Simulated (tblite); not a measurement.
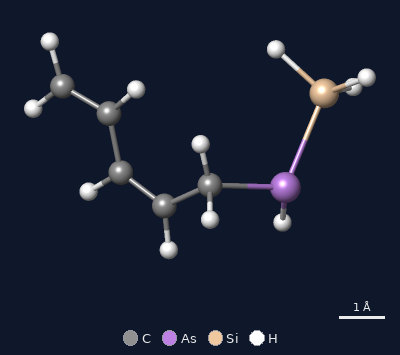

This is the input geometry for a relaxation of C$_{5}$H$_{11}$AsSi. Style: ball-and-stick. Shown face on.

Theory: GFN2-xTB geometry optimisation, gas phase (tblite).

```xyz
18

C    -2.4992    1.9392    0.0040
C    -1.6952    0.9117    0.0577
C    -1.6376    0.0140   -1.0689
C    -0.9061   -1.0376   -1.1938
C     0.0119   -1.4704   -0.0944
As    1.8190   -1.4670   -0.8601
Si    3.1739    0.1617    0.1102
H    -2.6118    2.6731    0.8046
H    -3.1166    2.0948   -0.8914
H    -1.1138    0.7969    0.9728
H    -2.3029    0.2552   -1.9289
H    -0.9491   -1.6524   -2.0837
H    -0.2947   -2.5321    0.1391
H    -0.0820   -0.9344    0.8360
H     1.8251   -1.3712   -2.4094
H     3.9860   -0.3849    1.2186
H     2.3198    1.2257    0.6935
H     4.0645    0.7841   -0.8472
```

> Where does the relaxation end?

H16 moves most after the best rigid fit: 2.33 Å. Largest moves by element: H 2.33 Å, Si 0.97 Å, As 0.66 Å, C 0.61 Å. Near-neighbour distances that change, for instance: C3–C4 1.287 → 1.338 Å, C5–As6 1.963 → 2.010 Å, As6–H15 1.552 → 1.508 Å, C5–H13 1.129 → 1.096 Å. Among the angles between lasting bonds that change: Si7–As6–H15 111.7° → 92.8°, C5–As6–H15 113.1° → 94.7°, C5–As6–Si7 112.0° → 99.6°. Over 173 geometry steps the energy falls by 113.2 kJ/mol. Cost: 2.4 s on 1 thread of Arm Neoverse N1, on a shared host.

Final geometry:

```xyz
18

C    -1.9788    2.0418    0.3138
C    -1.3496    0.8748    0.2088
C    -1.2600    0.1346   -1.0269
C    -0.6874   -1.0626   -1.1980
C    -0.0081   -1.8906   -0.1793
As    1.9944   -1.8277   -0.3400
Si    2.3198    0.4725   -0.2243
H    -2.0332    2.5808    1.2439
H    -2.4649    2.4980   -0.5333
H    -0.8717    0.4491    1.0813
H    -1.7192    0.6133   -1.8834
H    -0.6913   -1.4933   -2.1940
H    -0.2965   -2.9403   -0.3027
H    -0.2593   -1.5947    0.8408
H     1.9963   -1.8269   -1.8481
H     2.0635    0.9325    1.1477
H     1.5061    1.2888   -1.1306
H     3.7311    0.7565   -0.5171
```

The end point in the same view:

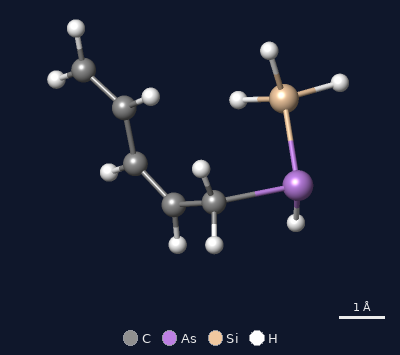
